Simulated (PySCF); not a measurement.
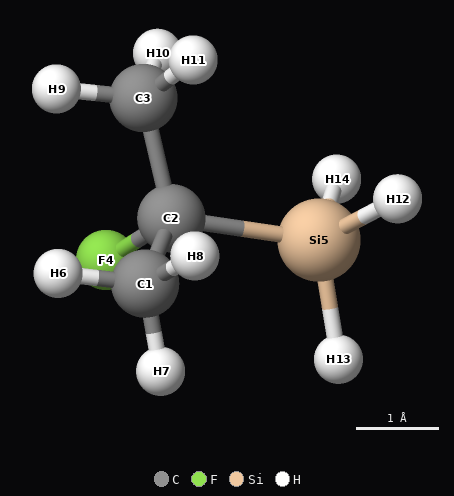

**Figure 1.** The input geometry of run A (ball-and-stick view, seen at a tilt; atoms are numbered from 1 in the order of the input). Bond lengths as drawn: C–C 1.52 Å, C–F 1.41 Å, C–H 1.10 Å, C–Si 1.92 Å and H–Si 1.49 to 1.50 Å.

# C$_{3}$H$_{9}$FSi: one change and its effect

System: C$_{3}$H$_{9}$FSi, SMILES CC(C)(F)[SiH3].
Method of run A: GIAO PBE0/6-311+G(2d,p) NMR shielding, non-relativistic, gas phase (PySCF 2.14.0).

The geometry comes from this level: PBE0-D3(BJ)/def2-SVP. Text and figures count atoms from 1; the logs count them from 0 in places.

### Input, run A
```
{"job": {"kind": "nmr", "xc": "PBE0", "basis": "6-311+G(2d,p)", "pop": true}, "charge": 0, "multiplicity": 1}
C     -0.775324    -1.149381    -0.033794
C      0.044026     0.102017    -0.280022
C     -0.509003     1.306171     0.456818
F     -0.026883     0.383599    -1.656090
Si     1.911148    -0.167402     0.067571
H     -1.825726    -0.970979    -0.316193
H     -0.398972    -1.992608    -0.631946
H     -0.747150    -1.436696     1.028377
H     -1.562048     1.468922     0.173475
H      0.056451     2.216347     0.207959
H     -0.463727     1.156432     1.546209
H      2.124847    -0.481616     1.515448
H      2.409243    -1.306145    -0.759303
H      2.662808     1.074854    -0.278766
```

The first line tells a small driver script what to run in PySCF; the rest is the geometry in Å.

Launched with:
```bash
OMP_NUM_THREADS=1 python <driver script> task.json out
```

Hardware: 1 CPU thread, shared host.

### Output (run A)
```
coarse grid: 11552 points
cycle   1  E = -508.7144435852  dE =  1.386e-01  |g| = 5.255e-01  |ddm| = 2.802e+00
cycle   2  E = -508.6768357058  dE =  3.761e-02  |g| = 7.393e-01  |ddm| = 9.536e-01
cycle   3  E = -508.7648048718  dE = -8.797e-02  |g| = 8.916e-02  |ddm| = 5.626e-01
cycle   4  E = -508.7660256866  dE = -1.221e-03  |g| = 3.274e-02  |ddm| = 8.022e-02
cycle   5  E = -508.7662578420  dE = -2.322e-04  |g| = 4.844e-03  |ddm| = 2.862e-02
cycle   6  E = -508.7662622281  dE = -4.386e-06  |g| = 1.555e-03  |ddm| = 6.588e-03
final grid: 105504 points
cycle   7  E = -508.7714260969  dE = -4.705e-05  |g| = 7.771e-03  |ddm| = 4.738e-02
cycle   8  E = -508.7714151787  dE =  1.092e-05  |g| = 1.055e-02  |ddm| = 1.426e-02
cycle   9  E = -508.7714408365  dE = -2.566e-05  |g| = 1.142e-03  |ddm| = 8.709e-03
cycle  10  E = -508.7714410293  dE = -1.928e-07  |g| = 3.433e-04  |ddm| = 1.015e-03
cycle  11  E = -508.7714410472  dE = -1.791e-08  |g| = 6.372e-05  |ddm| = 2.409e-04
cycle  12  E = -508.7714410480  dE = -7.603e-10  |g| = 2.466e-05  |ddm| = 9.804e-05
converged SCF energy = -508.7714410480

GIAO shielding tensors (ppm)
atom      isotropic    diamagn.    paramagn.     s11        s22        s33       span
  0 C      159.639     251.329     -91.689    144.724    147.821    186.372     41.648
  1 C       98.043     239.274    -141.231     63.225     64.356    166.549    103.324
  2 C      159.617     251.083     -91.467    144.754    147.700    186.397     41.643
  3 F      363.090     471.602    -108.513    332.728    374.768    381.773     49.045
  4 Si     400.096     879.068    -478.972    351.602    393.358    455.329    103.728
  5 H       30.125      31.273      -1.148     26.809     28.499     35.068      8.259
  6 H       29.826      31.041      -1.215     25.837     28.482     35.159      9.322
  7 H       30.347      32.042      -1.695     27.252     28.053     35.738      8.486
  8 H       30.119      31.156      -1.037     26.797     28.491     35.068      8.270
  9 H       29.830      30.918      -1.088     25.839     28.492     35.158      9.319
 10 H       30.350      31.925      -1.575     27.257     28.058     35.734      8.477
 11 H       27.423      28.977      -1.555     24.617     25.621     32.029      7.412
 12 H       27.329      28.332      -1.003     24.294     25.838     31.855      7.561
 13 H       27.332      28.326      -0.995     24.296     25.849     31.850      7.553
```

For run B the input was changed thus:
```diff
-"basis": "6-311+G(2d,p)"
+"basis": "6-31G*"
```

How does run B compare with run A?

The total energy of run B is 65.1 kcal/mol higher, which measures the change of settings and not a stability. The HOMO goes from −8.13 to −7.85 eV. The LUMO goes from 0.05 to 1.08 eV. The dipole moment goes from 1.82 to 1.61 D. Of all shieldings, the largest change is that of Si5, by +41.7 ppm. Diffuse functions give room to the loosely bound empty orbitals, which lowers the LUMO. The number of SCF iterations is the same. The basis functions go from 197 to 92.

### Output (run B)
```
coarse grid: 11552 points
cycle   1  E = -508.6470206800  dE =  1.487e-01  |g| = 5.274e-01  |ddm| = 3.032e+00
cycle   2  E = -508.6154285312  dE =  3.159e-02  |g| = 7.057e-01  |ddm| = 9.895e-01
cycle   3  E = -508.7017219445  dE = -8.629e-02  |g| = 7.262e-02  |ddm| = 5.875e-01
cycle   4  E = -508.7027241160  dE = -1.002e-03  |g| = 2.489e-02  |ddm| = 7.432e-02
cycle   5  E = -508.7028730053  dE = -1.489e-04  |g| = 3.279e-03  |ddm| = 2.442e-02
cycle   6  E = -508.7028753219  dE = -2.317e-06  |g| = 1.110e-03  |ddm| = 4.391e-03
final grid: 105504 points
cycle   7  E = -508.6676024765  dE = -1.679e-05  |g| = 8.477e-03  |ddm| = 1.628e-02
cycle   8  E = -508.6675883340  dE =  1.414e-05  |g| = 1.201e-02  |ddm| = 1.673e-02
cycle   9  E = -508.6676195438  dE = -3.121e-05  |g| = 9.823e-04  |ddm| = 9.301e-03
cycle  10  E = -508.6676197370  dE = -1.932e-07  |g| = 1.475e-04  |ddm| = 9.352e-04
cycle  11  E = -508.6676197408  dE = -3.794e-09  |g| = 3.453e-05  |ddm| = 1.460e-04
cycle  12  E = -508.6676197411  dE = -2.677e-10  |g| = 1.353e-05  |ddm| = 5.046e-05
converged SCF energy = -508.6676197411

GIAO shielding tensors (ppm)
atom      isotropic    diamagn.    paramagn.     s11        s22        s33       span
  0 C      167.073     250.459     -83.386    153.207    156.003    192.008     38.801
  1 C      111.607     237.513    -125.907     78.390     81.006    175.425     97.035
  2 C      167.055     250.359     -83.304    153.240    155.893    192.033     38.793
  3 F      383.469     471.691     -88.222    355.166    385.838    409.403     54.237
  4 Si     441.804     881.643    -439.839    395.243    440.169    489.999     94.756
  5 H       30.539      30.278       0.261     27.135     29.049     35.433      8.298
  6 H       30.225      30.332      -0.107     26.213     28.996     35.465      9.252
  7 H       30.829      30.701       0.128     27.721     28.804     35.963      8.242
  8 H       30.533      30.197       0.336     27.125     29.041     35.433      8.308
  9 H       30.229      30.217       0.012     26.217     29.006     35.465      9.248
 10 H       30.832      30.609       0.223     27.727     28.809     35.960      8.234
 11 H       27.898      29.479      -1.581     24.896     26.229     32.568      7.673
 12 H       27.754      29.278      -1.524     24.599     26.265     32.397      7.799
 13 H       27.757      29.246      -1.490     24.602     26.276     32.392      7.791
```

### The two runs side by side

```tsv
quantity	run A	run B
outcome	converged	converged
total energy (hartree)	−508.771441	−508.667620
HOMO (eV)	−8.13	−7.85
LUMO (eV)	0.05	1.08
dipole moment (D)	1.82	1.61
shielding of C1 (ppm)	159.6	167.1
shielding of C2 (ppm)	98.0	111.6
shielding of C3 (ppm)	159.6	167.1
shielding of F4 (ppm)	363.1	383.5
shielding of Si5 (ppm)	400.1	441.8
shielding of H8 (ppm)	30.3	30.8
shielding of H11 (ppm)	30.3	30.8
SCF iterations	12	12
basis functions	197	92
wall time (shared host)	17 s	6.5 s
```

Hardware used for the timed runs behind this: one thread of Arm Neoverse V2. The machines were shared with other jobs.
